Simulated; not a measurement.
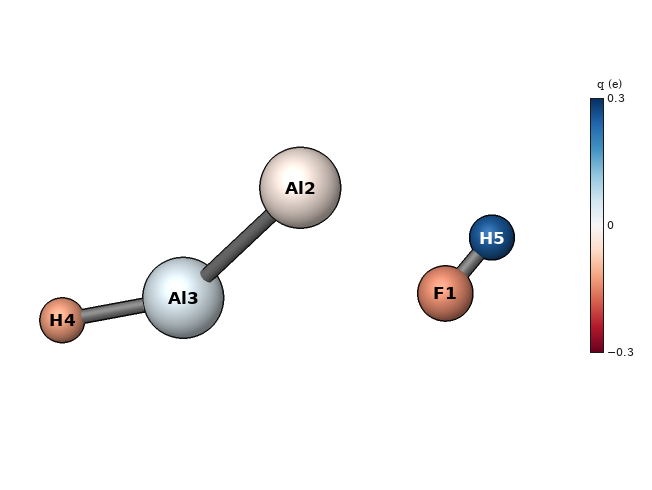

Atoms are coloured by their Mulliken charges. State: neutral, doublet. The geometry was computed by an optimisation with PBE-D4/def2-SVP. No frequency run is at hand to confirm it as a minimum. Level of theory: UKS PBE-D4/def2-SVP.

List the Mulliken charges.

```tsv
atom	value (e)
F1	−0.14
Al2	−0.03
Al3	0.04
H4	−0.13
H5	0.25
```

Mulliken values depend strongly on the basis set and can even reverse the polarity of a bond.

Time and hardware: the run behind this (5 atoms in its input) needed 25 s of wall time on 2 threads of Arm Neoverse V2. The host was shared with other jobs. The program was a development build.
